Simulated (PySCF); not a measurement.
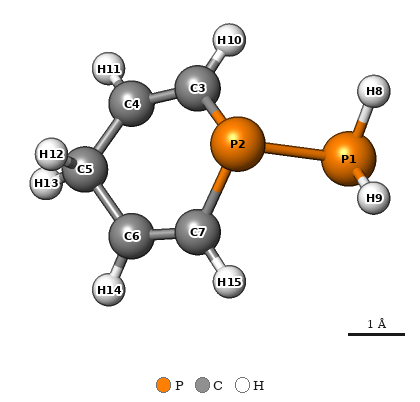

*The input geometry (ball-and-stick view, seen at a tilt; atoms are numbered from 1 in the order of the input).*

Bond lengths as drawn: C–C 1.33 to 1.50 Å, C–H 1.08 to 1.10 Å, C–P 1.81 Å, H–P 1.39 Å and P–P 2.18 Å.

**NMR shielding calculation, with input and output: C5H8P2**

C5H8P2, SMILES PP1C=CCC=C1, computed with GIAO PBE0/pcSseg-1 NMR shielding, non-relativistic, gas phase (PySCF 2.14.0).

Some settings of this run were made unusual or wrong on purpose. The geometry comes from this level: GFN2-xTB. Figures and captions count atoms from 1; the log counts them from 0 in places.

**The program's output**
```
final grid: 122872 points
cycle   1  E = -877.4204128990  dE =  9.667e-01  |g| = 3.667e-01  |ddm| = 3.769e+00
cycle   2  E = -877.4081224551  dE =  1.229e-02  |g| = 4.237e-01  |ddm| = 8.542e-01
cycle   3  E = -877.4566512806  dE = -4.853e-02  |g| = 4.441e-02  |ddm| = 5.650e-01
cycle   4  E = -877.4571829663  dE = -5.317e-04  |g| = 1.594e-02  |ddm| = 1.034e-01
converged SCF energy = -877.4571829663

GIAO shielding tensors (ppm)
atom      isotropic    diamagn.    paramagn.     s11        s22        s33       span
  0 P      524.697     966.285    -441.588    451.467    532.738    589.886    138.419
  1 P      415.135     966.637    -551.502    257.831    473.301    514.272    256.441
  2 C       51.629     262.892    -211.263    -58.534     55.819    157.602    216.136
  3 C       51.551     253.372    -201.821    -61.196     46.882    168.966    230.162
  4 C      155.251     250.031     -94.780    137.112    163.334    165.306     28.194
  5 C       51.431     253.383    -201.952    -61.419     46.786    168.925    230.344
  6 C       51.653     262.909    -211.255    -58.625     56.049    157.535    216.160
  7 H       29.065      29.477      -0.413     23.804     26.902     36.488     12.684
  8 H       29.069      29.481      -0.412     23.809     26.914     36.483     12.674
  9 H       25.689      31.797      -6.108     23.688     24.955     28.423      4.735
 10 H       25.190      30.607      -5.418     22.137     25.321     28.111      5.974
 11 H       29.180      28.940       0.240     25.388     25.604     36.546     11.159
 12 H       28.682      29.636      -0.954     24.193     27.617     34.236     10.043
 13 H       25.193      30.619      -5.426     22.128     25.317     28.133      6.005
 14 H       25.684      31.797      -6.113     23.690     24.956     28.407      4.716
```

This output came from the following input.

**Input**
```
{"job": {"kind": "nmr", "xc": "PBE0", "basis": "pcSseg-1", "pop": true, "scf": {"conv": 0.01, "max_cycle": 62}}, "charge": 0, "multiplicity": 1}
P      2.791989     0.588610     0.064876
P      1.132616    -0.767937    -0.329367
C      0.234288    -0.542924     1.228680
C     -1.069654    -0.307522     1.266842
C     -1.922169    -0.154205     0.042292
C     -1.187931     0.518963    -1.079075
C      0.105900     0.353903    -1.315744
H      3.512000    -0.396417     0.740461
H      3.411674     0.272968    -1.143907
H      0.814962    -0.656723     2.135222
H     -1.579601    -0.197881     2.215052
H     -2.244132    -1.148420    -0.291849
H     -2.824021     0.411456     0.285940
H     -1.777035     1.181388    -1.699484
H      0.596701     0.852731    -2.141851
```

The first line tells a small driver script what to run in PySCF; the rest is the geometry in Å.

Run as:
```bash
OMP_NUM_THREADS=1 python <driver script> task.json out
```

**What the run reported**

```tsv
quantity	value
outcome	converged
total energy	−877.457183 hartree
HOMO	−6.14 eV
LUMO	−0.32 eV
dipole moment	1.11 D
isotropic shielding, P	415.1 to 524.7 ppm
isotropic shielding, C	51.4 to 155.3 ppm
isotropic shielding, H	25.2 to 29.2 ppm
hardware	1 CPU thread, shared host
wall time	20 s
peak memory	0.91 GiB
```

Some settings of this run were drawn to be unusual or wrong. It converged; results that depend on the unusual settings are not reference values.

Hardware used: one thread of Intel Xeon Platinum 8488C. The machine was shared with other jobs.
